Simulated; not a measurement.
**Molecular dynamics of AlN$_{2}$H$_{6}$SF (part 1 of 4)**

System: AlN$_{2}$H$_{6}$SF.
Method: RKS PBE-D4/def2-SVP.

It belongs to a series of runs on one base structure; here: dynamics from the highest image of the converged band.

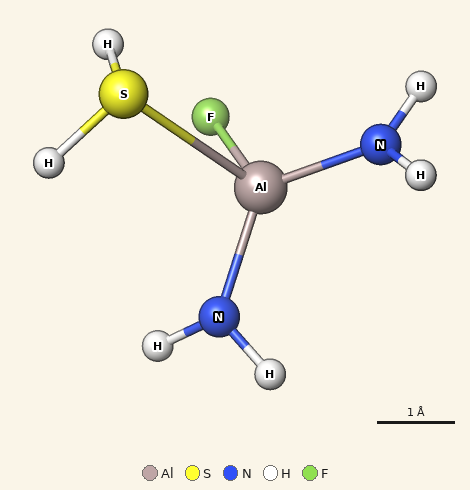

Figure 1. The starting structure (ball-and-stick view, seen on its broad side). Sticks mark near contacts. Bond lengths as drawn: Al–F 1.71 Å, Al–N 1.79 to 1.80 Å, Al–S 2.67 Å, H–N 1.02 Å and H–S 1.36 to 1.37 Å.

Results in brief

```csv
quantity,value
outcome,finished
mean temperature over the second half,52 K
trajectory,"200 steps, 100 fs"
ensemble,nve
temperature in the input,100.0 K
time step,0.5 fs
potential energy (last step),−23206.5710 eV
mean-field energy (last step),−23206.3454 eV
largest force (length of the vector) (last step),0.769 eV/Å
hardware,"2 threads of AMD EPYC (Zen 5), 16 GiB of memory available, shared host"
wall time,2.2 min (CPU time 4.3 min)
peak memory,0.17 GiB
```

Notes

So short a trajectory is not equilibrated.

Input
```yaml
crystal:
  periodic: [false, false, false]
  atoms:
    - { symbol: Al, position_ang: [-0.353999, -0.186134, -0.29004] }
    - { symbol: S, position_ang: [1.710445, 1.446463, 0.135223] }
    - { symbol: "N", position_ang: [0.380555, -1.675825, -0.950703] }
    - { symbol: "N", position_ang: [-1.111419, -0.143203, 1.338716] }
    - { symbol: H, position_ang: [1.114861, 2.081716, -0.916363] }
    - { symbol: F, position_ang: [-0.840595, 0.966502, -1.450278] }
    - { symbol: H, position_ang: [1.036939, 2.209024, 1.041871] }
    - { symbol: H, position_ang: [0.761387, -2.455877, -0.414205] }
    - { symbol: H, position_ang: [0.428323, -1.884128, -1.949225] }
    - { symbol: H, position_ang: [-1.683898, 0.639562, 1.662935] }
    - { symbol: H, position_ang: [-1.4428, -0.997999, 1.792069] }
basis:
  gaussian: { orbitals: def2-SVP }
hamiltonian:
  xc: pbe
  dispersion: d4
md:
  timestep: 0.5
  n_steps: 200
  ensemble: nve
  temperature: 100.0
  initial_velocities: maxwell_boltzmann
  seed: 9897
```

Launch command:
```bash
dft run input.yaml --threads 2 --pin off --max-ram 3072MiB --backend cpu --events-out ev --progress --plain --runs-dir out
```

Output
```
Engine: dft, x86_64-unknown-linux-gnu
Functional definition: PBE
  parameter kappa = 0.804
  parameter beta = 0.06672455060314922
  exchange = pbe_x(kappa = kappa, mu = beta*pi^2/3)
  correlation = pbe_c(beta = beta)
1238 factors; their error is unknown
mean field evaluation 1: about -23188.1463 eV, gradient 9.6e1 eV
mean field evaluation 2: about -23042.7441 eV, gradient 2.0e2 eV
mean field evaluation 4: about -23205.7520 eV, gradient 1.7e1 eV
mean field evaluation 8: about -23206.4513 eV, gradient 1.3e-1 eV
mean field evaluation 16: about -23206.3844 eV, gradient 1.3e-3 eV
mean field -23206.38439504 eV, -852.8188966653 hartree, gradient 4.0e-5 eV, S^2 0.000000; 0 other end points of the search recorded, 0 dependent functions left out
the calculation of the forces begins
reference -23206.38443748 eV, -852.8188982251 hartree; 29, 29 occupied and 79, 79 virtual orbitals, 1238 factors
md step     0: t =     0.00 fs  T =   100.0 K  F+E_penalty+E_count = -23206.61173255 eV  E_kin = 0.116334 eV  conserved = -23206.49539855 eV  (29 SCF iters)
these checks for a lower state are left out or cut short: starts, cluster_reference, orbital_swaps, neighbouring_geometries, increment
1238 factors; their error is unknown
mean field -23206.38173486 eV, -852.8187989058 hartree, gradient 2.3e-5 eV, S^2 0.000000; 0 other end points of the search recorded, 0 dependent functions left out
the calculation of the forces begins
reference -23206.38177731 eV, -852.8188004656 hartree; 29, 29 occupied and 79, 79 virtual orbitals, 1238 factors
md step     1: t =     0.50 fs  T =    97.8 K  F+E_penalty+E_count = -23206.60917895 eV  E_kin = 0.113830 eV  conserved = -23206.49534929 eV  (29 SCF iters)
[... from here on the SCF iterations and repeated set-up lines of each step are left out, up to the last step ...]
md step     2: t =     1.00 fs  T =    92.0 K  F+E_penalty+E_count = -23206.60218116 eV  E_kin = 0.106976 eV  conserved = -23206.49520520 eV  (30 SCF iters)
md step     3: t =     1.50 fs  T =    84.2 K  F+E_penalty+E_count = -23206.59299882 eV  E_kin = 0.097979 eV  conserved = -23206.49502008 eV  (30 SCF iters)
md step     4: t =     2.00 fs  T =    77.1 K  F+E_penalty+E_count = -23206.58451346 eV  E_kin = 0.089644 eV  conserved = -23206.49486942 eV  (29 SCF iters)
md step     5: t =     2.50 fs  T =    72.4 K  F+E_penalty+E_count = -23206.57906659 eV  E_kin = 0.084253 eV  conserved = -23206.49481374 eV  (29 SCF iters)
md step     6: t =     3.00 fs  T =    71.1 K  F+E_penalty+E_count = -23206.57752967 eV  E_kin = 0.082661 eV  conserved = -23206.49486830 eV  (29 SCF iters)
md step     7: t =     3.50 fs  T =    72.3 K  F+E_penalty+E_count = -23206.57907195 eV  E_kin = 0.084076 eV  conserved = -23206.49499643 eV  (30 SCF iters)
md step     8: t =     4.00 fs  T =    74.4 K  F+E_penalty+E_count = -23206.58171522 eV  E_kin = 0.086582 eV  conserved = -23206.49513300 eV  (29 SCF iters)
md step     9: t =     4.50 fs  T =    75.7 K  F+E_penalty+E_count = -23206.58333154 eV  E_kin = 0.088113 eV  conserved = -23206.49521867 eV  (29 SCF iters)
md step    10: t =     5.00 fs  T =    75.1 K  F+E_penalty+E_count = -23206.58256259 eV  E_kin = 0.087337 eV  conserved = -23206.49522560 eV  (30 SCF iters)
md step    11: t =     5.50 fs  T =    72.3 K  F+E_penalty+E_count = -23206.57926870 eV  E_kin = 0.084107 eV  conserved = -23206.49516199 eV  (30 SCF iters)
md step    12: t =     6.00 fs  T =    68.2 K  F+E_penalty+E_count = -23206.57441397 eV  E_kin = 0.079352 eV  conserved = -23206.49506164 eV  (30 SCF iters)
md step    13: t =     6.50 fs  T =    64.1 K  F+E_penalty+E_count = -23206.56954228 eV  E_kin = 0.074574 eV  conserved = -23206.49496799 eV  (30 SCF iters)
md step    14: t =     7.00 fs  T =    61.2 K  F+E_penalty+E_count = -23206.56610648 eV  E_kin = 0.071190 eV  conserved = -23206.49491635 eV  (30 SCF iters)
md step    15: t =     7.50 fs  T =    60.2 K  F+E_penalty+E_count = -23206.56491009 eV  E_kin = 0.069987 eV  conserved = -23206.49492356 eV  (30 SCF iters)
md step    16: t =     8.00 fs  T =    60.9 K  F+E_penalty+E_count = -23206.56583604 eV  E_kin = 0.070852 eV  conserved = -23206.49498422 eV  (29 SCF iters)
md step    17: t =     8.50 fs  T =    62.6 K  F+E_penalty+E_count = -23206.56793710 eV  E_kin = 0.072866 eV  conserved = -23206.49507148 eV  (30 SCF iters)
md step    18: t =     9.00 fs  T =    64.2 K  F+E_penalty+E_count = -23206.56986037 eV  E_kin = 0.074714 eV  conserved = -23206.49514630 eV  (30 SCF iters)
md step    19: t =     9.50 fs  T =    64.7 K  F+E_penalty+E_count = -23206.57045880 eV  E_kin = 0.075286 eV  conserved = -23206.49517250 eV  (30 SCF iters)
md step    20: t =    10.00 fs  T =    63.8 K  F+E_penalty+E_count = -23206.56934522 eV  E_kin = 0.074210 eV  conserved = -23206.49513525 eV  (30 SCF iters)
md step    21: t =    10.50 fs  T =    61.9 K  F+E_penalty+E_count = -23206.56710840 eV  E_kin = 0.072055 eV  conserved = -23206.49505303 eV  (29 SCF iters)
md step    22: t =    11.00 fs  T =    60.2 K  F+E_penalty+E_count = -23206.56501586 eV  E_kin = 0.070043 eV  conserved = -23206.49497326 eV  (30 SCF iters)
md step    23: t =    11.50 fs  T =    59.6 K  F+E_penalty+E_count = -23206.56428279 eV  E_kin = 0.069334 eV  conserved = -23206.49494863 eV  (29 SCF iters)
md step    24: t =    12.00 fs  T =    60.4 K  F+E_penalty+E_count = -23206.56527502 eV  E_kin = 0.070270 eV  conserved = -23206.49500458 eV  (30 SCF iters)
md step    25: t =    12.50 fs  T =    61.9 K  F+E_penalty+E_count = -23206.56712818 eV  E_kin = 0.072007 eV  conserved = -23206.49512093 eV  (29 SCF iters)
md step    26: t =    13.00 fs  T =    62.6 K  F+E_penalty+E_count = -23206.56805766 eV  E_kin = 0.072817 eV  conserved = -23206.49524093 eV  (30 SCF iters)
md step    27: t =    13.50 fs  T =    61.0 K  F+E_penalty+E_count = -23206.56622237 eV  E_kin = 0.070920 eV  conserved = -23206.49530275 eV  (30 SCF iters)
md step    28: t =    14.00 fs  T =    56.2 K  F+E_penalty+E_count = -23206.56067436 eV  E_kin = 0.065403 eV  conserved = -23206.49527099 eV  (30 SCF iters)
md step    29: t =    14.50 fs  T =    48.8 K  F+E_penalty+E_count = -23206.55190580 eV  E_kin = 0.056753 eV  conserved = -23206.49515300 eV  (30 SCF iters)
md step    30: t =    15.00 fs  T =    40.2 K  F+E_penalty+E_count = -23206.54174945 eV  E_kin = 0.046758 eV  conserved = -23206.49499114 eV  (29 SCF iters)
md step    31: t =    15.50 fs  T =    32.6 K  F+E_penalty+E_count = -23206.53272452 eV  E_kin = 0.037880 eV  conserved = -23206.49484402 eV  (29 SCF iters)
md step    32: t =    16.00 fs  T =    27.8 K  F+E_penalty+E_count = -23206.52712897 eV  E_kin = 0.032366 eV  conserved = -23206.49476276 eV  (23 SCF iters)
md step    33: t =    16.50 fs  T =    27.0 K  F+E_penalty+E_count = -23206.52623679 eV  E_kin = 0.031462 eV  conserved = -23206.49477433 eV  (22 SCF iters)
md step    34: t =    17.00 fs  T =    30.1 K  F+E_penalty+E_count = -23206.52986920 eV  E_kin = 0.034995 eV  conserved = -23206.49487422 eV  (29 SCF iters)
md step    35: t =    17.50 fs  T =    35.6 K  F+E_penalty+E_count = -23206.53646205 eV  E_kin = 0.041433 eV  conserved = -23206.49502856 eV  (30 SCF iters)
md step    36: t =    18.00 fs  T =    41.6 K  F+E_penalty+E_count = -23206.54359721 eV  E_kin = 0.048412 eV  conserved = -23206.49518538 eV  (30 SCF iters)
md step    37: t =    18.50 fs  T =    46.0 K  F+E_penalty+E_count = -23206.54882876 eV  E_kin = 0.053540 eV  conserved = -23206.49528867 eV  (30 SCF iters)
md step    38: t =    19.00 fs  T =    47.5 K  F+E_penalty+E_count = -23206.55054901 eV  E_kin = 0.055248 eV  conserved = -23206.49530072 eV  (30 SCF iters)
md step    39: t =    19.50 fs  T =    45.9 K  F+E_penalty+E_count = -23206.54857572 eV  E_kin = 0.053358 eV  conserved = -23206.49521741 eV  (30 SCF iters)
md step    40: t =    20.00 fs  T =    42.2 K  F+E_penalty+E_count = -23206.54420389 eV  E_kin = 0.049129 eV  conserved = -23206.49507513 eV  (30 SCF iters)
md step    41: t =    20.50 fs  T =    38.4 K  F+E_penalty+E_count = -23206.53963520 eV  E_kin = 0.044697 eV  conserved = -23206.49493773 eV  (30 SCF iters)
md step    42: t =    21.00 fs  T =    36.2 K  F+E_penalty+E_count = -23206.53699245 eV  E_kin = 0.042126 eV  conserved = -23206.49486672 eV  (30 SCF iters)
md step    43: t =    21.50 fs  T =    36.5 K  F+E_penalty+E_count = -23206.53737623 eV  E_kin = 0.042486 eV  conserved = -23206.49488978 eV  (30 SCF iters)
md step    44: t =    22.00 fs  T =    39.1 K  F+E_penalty+E_count = -23206.54043874 eV  E_kin = 0.045451 eV  conserved = -23206.49498777 eV  (30 SCF iters)
md step    45: t =    22.50 fs  T =    42.6 K  F+E_penalty+E_count = -23206.54466977 eV  E_kin = 0.049561 eV  conserved = -23206.49510877 eV  (31 SCF iters)
md step    46: t =    23.00 fs  T =    45.5 K  F+E_penalty+E_count = -23206.54818752 eV  E_kin = 0.052989 eV  conserved = -23206.49519815 eV  (31 SCF iters)
md step    47: t =    23.50 fs  T =    46.7 K  F+E_penalty+E_count = -23206.54958282 eV  E_kin = 0.054358 eV  conserved = -23206.49522462 eV  (30 SCF iters)
md step    48: t =    24.00 fs  T =    45.8 K  F+E_penalty+E_count = -23206.54841646 eV  E_kin = 0.053227 eV  conserved = -23206.49518907 eV  (30 SCF iters)
md step    49: t =    24.50 fs  T =    43.1 K  F+E_penalty+E_count = -23206.54522305 eV  E_kin = 0.050106 eV  conserved = -23206.49511669 eV  (30 SCF iters)
md step    50: t =    25.00 fs  T =    39.6 K  F+E_penalty+E_count = -23206.54112997 eV  E_kin = 0.046089 eV  conserved = -23206.49504143 eV  (29 SCF iters)
md step    51: t =    25.50 fs  T =    36.4 K  F+E_penalty+E_count = -23206.53732723 eV  E_kin = 0.042336 eV  conserved = -23206.49499173 eV  (30 SCF iters)
md step    52: t =    26.00 fs  T =    34.1 K  F+E_penalty+E_count = -23206.53461503 eV  E_kin = 0.039633 eV  conserved = -23206.49498182 eV  (31 SCF iters)
md step    53: t =    26.50 fs  T =    32.8 K  F+E_penalty+E_count = -23206.53317166 eV  E_kin = 0.038163 eV  conserved = -23206.49500911 eV  (29 SCF iters)
md step    54: t =    27.00 fs  T =    32.3 K  F+E_penalty+E_count = -23206.53259023 eV  E_kin = 0.037533 eV  conserved = -23206.49505676 eV  (30 SCF iters)
md step    55: t =    27.50 fs  T =    31.8 K  F+E_penalty+E_count = -23206.53215001 eV  E_kin = 0.037052 eV  conserved = -23206.49509811 eV  (30 SCF iters)
md step    56: t =    28.00 fs  T =    31.1 K  F+E_penalty+E_count = -23206.53123171 eV  E_kin = 0.036124 eV  conserved = -23206.49510777 eV  (30 SCF iters)
md step    57: t =    28.50 fs  T =    29.8 K  F+E_penalty+E_count = -23206.52971739 eV  E_kin = 0.034645 eV  conserved = -23206.49507206 eV  (30 SCF iters)
md step    58: t =    29.00 fs  T =    28.5 K  F+E_penalty+E_count = -23206.52819301 eV  E_kin = 0.033193 eV  conserved = -23206.49500002 eV  (31 SCF iters)
md step    59: t =    29.50 fs  T =    28.3 K  F+E_penalty+E_count = -23206.52779557 eV  E_kin = 0.032871 eV  conserved = -23206.49492446 eV  (30 SCF iters)
md step    60: t =    30.00 fs  T =    29.9 K  F+E_penalty+E_count = -23206.52969453 eV  E_kin = 0.034805 eV  conserved = -23206.49488934 eV  (31 SCF iters)
md step    61: t =    30.50 fs  T =    33.9 K  F+E_penalty+E_count = -23206.53441341 eV  E_kin = 0.039488 eV  conserved = -23206.49492580 eV  (30 SCF iters)
md step    62: t =    31.00 fs  T =    39.8 K  F+E_penalty+E_count = -23206.54135925 eV  E_kin = 0.046328 eV  conserved = -23206.49503127 eV  (30 SCF iters)
md step    63: t =    31.50 fs  T =    46.2 K  F+E_penalty+E_count = -23206.54887150 eV  E_kin = 0.053705 eV  conserved = -23206.49516661 eV  (30 SCF iters)
md step    64: t =    32.00 fs  T =    51.2 K  F+E_penalty+E_count = -23206.55482405 eV  E_kin = 0.059548 eV  conserved = -23206.49527590 eV  (30 SCF iters)
md step    65: t =    32.50 fs  T =    53.4 K  F+E_penalty+E_count = -23206.55748894 eV  E_kin = 0.062175 eV  conserved = -23206.49531429 eV  (29 SCF iters)
md step    66: t =    33.00 fs  T =    52.4 K  F+E_penalty+E_count = -23206.55623676 eV  E_kin = 0.060969 eV  conserved = -23206.49526765 eV  (30 SCF iters)
md step    67: t =    33.50 fs  T =    48.7 K  F+E_penalty+E_count = -23206.55176740 eV  E_kin = 0.056612 eV  conserved = -23206.49515550 eV  (30 SCF iters)
md step    68: t =    34.00 fs  T =    43.7 K  F+E_penalty+E_count = -23206.54581888 eV  E_kin = 0.050800 eV  conserved = -23206.49501909 eV  (29 SCF iters)
md step    69: t =    34.50 fs  T =    39.2 K  F+E_penalty+E_count = -23206.54052468 eV  E_kin = 0.045620 eV  conserved = -23206.49490484 eV  (30 SCF iters)
md step    70: t =    35.00 fs  T =    36.8 K  F+E_penalty+E_count = -23206.53768064 eV  E_kin = 0.042831 eV  conserved = -23206.49484935 eV  (30 SCF iters)
md step    71: t =    35.50 fs  T =    37.2 K  F+E_penalty+E_count = -23206.53816226 eV  E_kin = 0.043293 eV  conserved = -23206.49486959 eV  (30 SCF iters)
md step    72: t =    36.00 fs  T =    40.1 K  F+E_penalty+E_count = -23206.54165351 eV  E_kin = 0.046695 eV  conserved = -23206.49495877 eV  (30 SCF iters)
md step    73: t =    36.50 fs  T =    44.4 K  F+E_penalty+E_count = -23206.54675724 eV  E_kin = 0.051670 eV  conserved = -23206.49508751 eV  (29 SCF iters)
md step    74: t =    37.00 fs  T =    48.4 K  F+E_penalty+E_count = -23206.55146508 eV  E_kin = 0.056254 eV  conserved = -23206.49521108 eV  (30 SCF iters)
md step    75: t =    37.50 fs  T =    50.4 K  F+E_penalty+E_count = -23206.55386604 eV  E_kin = 0.058583 eV  conserved = -23206.49528285 eV  (30 SCF iters)
md step    76: t =    38.00 fs  T =    49.5 K  F+E_penalty+E_count = -23206.55287430 eV  E_kin = 0.057602 eV  conserved = -23206.49527207 eV  (30 SCF iters)
md step    77: t =    38.50 fs  T =    46.0 K  F+E_penalty+E_count = -23206.54869760 eV  E_kin = 0.053518 eV  conserved = -23206.49517939 eV  (30 SCF iters)
md step    78: t =    39.00 fs  T =    41.1 K  F+E_penalty+E_count = -23206.54281327 eV  E_kin = 0.047773 eV  conserved = -23206.49504045 eV  (29 SCF iters)
md step    79: t =    39.50 fs  T =    36.5 K  F+E_penalty+E_count = -23206.53740522 eV  E_kin = 0.042493 eV  conserved = -23206.49491227 eV  (30 SCF iters)
md step    80: t =    40.00 fs  T =    34.1 K  F+E_penalty+E_count = -23206.53448115 eV  E_kin = 0.039635 eV  conserved = -23206.49484639 eV  (29 SCF iters)
md step    81: t =    40.50 fs  T =    34.6 K  F+E_penalty+E_count = -23206.53507914 eV  E_kin = 0.040215 eV  conserved = -23206.49486366 eV  (30 SCF iters)
md step    82: t =    41.00 fs  T =    37.8 K  F+E_penalty+E_count = -23206.53893954 eV  E_kin = 0.043992 eV  conserved = -23206.49494769 eV  (30 SCF iters)
md step    83: t =    41.50 fs  T =    42.7 K  F+E_penalty+E_count = -23206.54475569 eV  E_kin = 0.049699 eV  conserved = -23206.49505661 eV  (30 SCF iters)
md step    84: t =    42.00 fs  T =    47.9 K  F+E_penalty+E_count = -23206.55081835 eV  E_kin = 0.055672 eV  conserved = -23206.49514615 eV  (30 SCF iters)
md step    85: t =    42.50 fs  T =    52.0 K  F+E_penalty+E_count = -23206.55570533 eV  E_kin = 0.060517 eV  conserved = -23206.49518872 eV  (30 SCF iters)
md step    86: t =    43.00 fs  T =    54.6 K  F+E_penalty+E_count = -23206.55872058 eV  E_kin = 0.063540 eV  conserved = -23206.49518019 eV  (30 SCF iters)
md step    87: t =    43.50 fs  T =    55.7 K  F+E_penalty+E_count = -23206.55996497 eV  E_kin = 0.064828 eV  conserved = -23206.49513702 eV  (30 SCF iters)
md step    88: t =    44.00 fs  T =    55.9 K  F+E_penalty+E_count = -23206.56008908 eV  E_kin = 0.065004 eV  conserved = -23206.49508516 eV  (30 SCF iters)
md step    89: t =    44.50 fs  T =    55.7 K  F+E_penalty+E_count = -23206.55988440 eV  E_kin = 0.064834 eV  conserved = -23206.49505005 eV  (29 SCF iters)
md step    90: t =    45.00 fs  T =    55.7 K  F+E_penalty+E_count = -23206.55988320 eV  E_kin = 0.064836 eV  conserved = -23206.49504741 eV  (29 SCF iters)
md step    91: t =    45.50 fs  T =    55.9 K  F+E_penalty+E_count = -23206.56011327 eV  E_kin = 0.065036 eV  conserved = -23206.49507760 eV  (30 SCF iters)
md step    92: t =    46.00 fs  T =    55.8 K  F+E_penalty+E_count = -23206.56009688 eV  E_kin = 0.064972 eV  conserved = -23206.49512472 eV  (30 SCF iters)
md step    93: t =    46.50 fs  T =    55.0 K  F+E_penalty+E_count = -23206.55910518 eV  E_kin = 0.063944 eV  conserved = -23206.49516162 eV  (30 SCF iters)
md step    94: t =    47.00 fs  T =    52.8 K  F+E_penalty+E_count = -23206.55658287 eV  E_kin = 0.061422 eV  conserved = -23206.49516115 eV  (30 SCF iters)
md step    95: t =    47.50 fs  T =    49.4 K  F+E_penalty+E_count = -23206.55256398 eV  E_kin = 0.057453 eV  conserved = -23206.49511063 eV  (30 SCF iters)
md step    96: t =    48.00 fs  T =    45.4 K  F+E_penalty+E_count = -23206.54785718 eV  E_kin = 0.052835 eV  conserved = -23206.49502219 eV  (29 SCF iters)
md step    97: t =    48.50 fs  T =    42.0 K  F+E_penalty+E_count = -23206.54384539 eV  E_kin = 0.048913 eV  conserved = -23206.49493189 eV  (29 SCF iters)
md step    98: t =    49.00 fs  T =    40.4 K  F+E_penalty+E_count = -23206.54192529 eV  E_kin = 0.047041 eV  conserved = -23206.49488381 eV  (30 SCF iters)
md step    99: t =    49.50 fs  T =    41.2 K  F+E_penalty+E_count = -23206.54283255 eV  E_kin = 0.047926 eV  conserved = -23206.49490633 eV  (30 SCF iters)
md step   100: t =    50.00 fs  T =    44.0 K  F+E_penalty+E_count = -23206.54620981 eV  E_kin = 0.051214 eV  conserved = -23206.49499557 eV  (30 SCF iters)
md step   101: t =    50.50 fs  T =    47.8 K  F+E_penalty+E_count = -23206.55067247 eV  E_kin = 0.055557 eV  conserved = -23206.49511515 eV  (29 SCF iters)
md step   102: t =    51.00 fs  T =    50.8 K  F+E_penalty+E_count = -23206.55436788 eV  E_kin = 0.059154 eV  conserved = -23206.49521421 eV  (29 SCF iters)
md step   103: t =    51.50 fs  T =    52.0 K  F+E_penalty+E_count = -23206.55575908 eV  E_kin = 0.060508 eV  conserved = -23206.49525132 eV  (30 SCF iters)
```
